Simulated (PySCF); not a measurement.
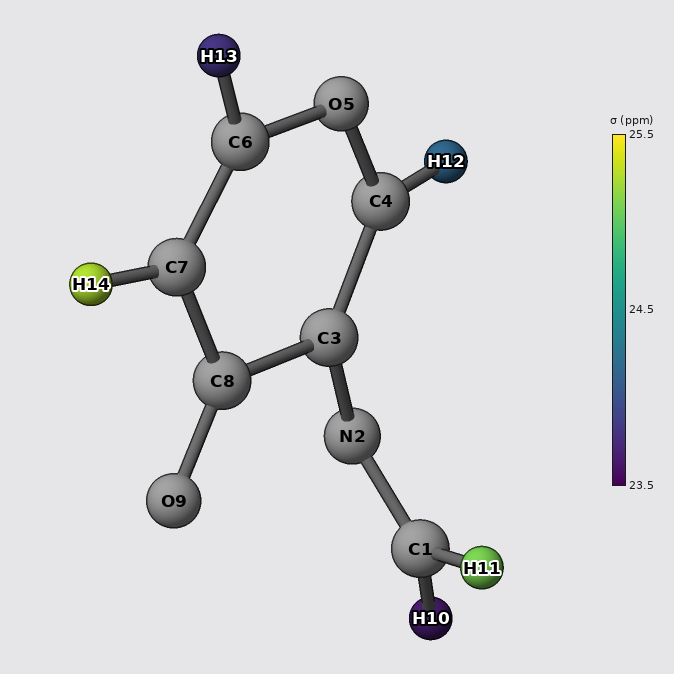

Atoms are coloured by their isotropic NMR shieldings (H only, the others grey). Geometry: a frame of a GFN2-xTB molecular-dynamics simulation, not a minimum. Method: GIAO PBE0/pcSseg-1 NMR shielding, non-relativistic, gas phase (PySCF 2.14.0).

Give the isotropic NMR shieldings of the H atoms atom by atom.

```csv
atom,σ (ppm)
H10,23.66
H11,25.10
H12,24.16
H13,23.81
H14,25.25
```

The PBE0/pcSseg-1 NMR shielding run behind this (14 atoms in its input) needed 62 s of wall time on one thread (processor not recorded).
